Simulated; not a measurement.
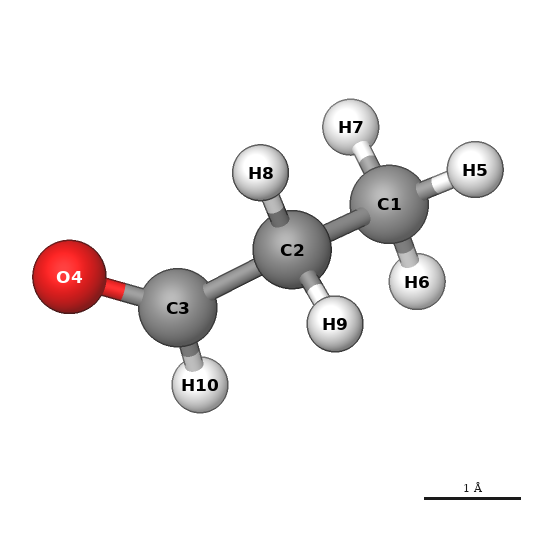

(Drawn from a calculation with the program.)

The view is orthographic, and the bar gives the scale. Charge +1, doublet. Geometry: the geometry of the neutral molecule.

Write Cartesian coordinates in Å in the frame of the picture: x to the right, y up, z towards the viewer, origin at the mean of the atomic positions.

```xyz
10
C3H6O
C    0.97   0.48  -0.42
C   -0.05   0.00   0.61
C   -1.25  -0.61  -0.05
O   -2.39  -0.28   0.16
H    1.87   0.84   0.08
H    1.26  -0.33  -1.09
H    0.57   1.29  -1.02
H   -0.38   0.81   1.27
H    0.40  -0.78   1.24
H   -1.02  -1.42  -0.78
```

Time and hardware: the PBE-D4/def2-TZVPP run behind this (10 atoms in its input) took 2.1 s of wall time on 4 threads of Arm Neoverse V2. The host was shared with other jobs. The program was a development build.
